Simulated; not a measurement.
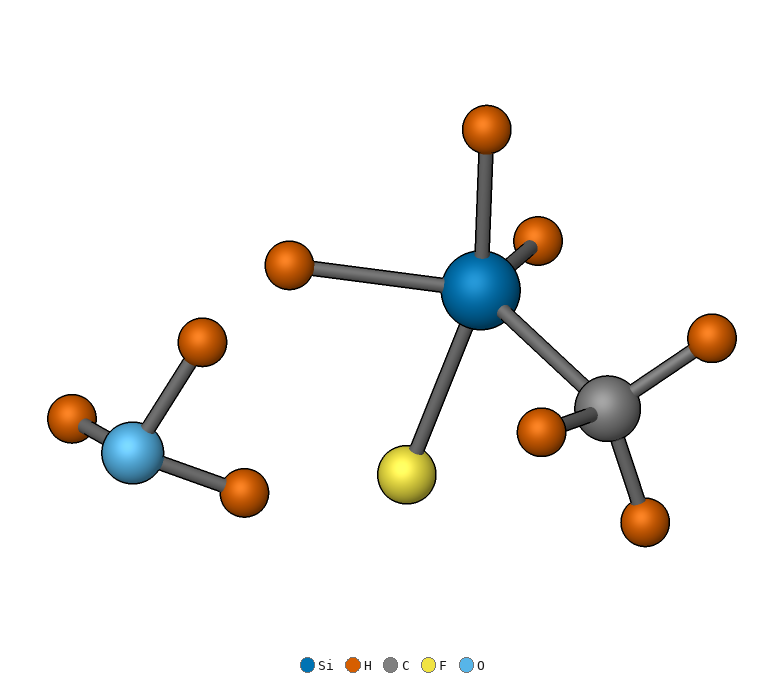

Sticks follow a distance rule. Harmonic vibrations computed with RKS PBE0-D4/def2-TZVP at a stationary point of the same level.

Question: Is this a minimum or a saddle point?

Answer: A first-order saddle point: one imaginary frequency, 909i cm⁻¹.

Question: List the wavenumbers.

Answer: 33 modes: 909i, 26, 117, 232, 298, 348, 453, 497, 512, 581, 618, 685, 759, 809, 874, 923, 1019, 1093, 1272, 1306, 1411, 1447, 1455, 1589, 1653, 1878, 2049, 2206, 2613, 3049, 3122, 3158, 3851 cm⁻¹.

Timing: a run of the PBE0-D4/def2-TZVP vibrational analysis behind this (13 atoms in its input) took 2.1 min of wall time on 8 threads of Arm Neoverse N1. The host was shared, and the program was a development build.
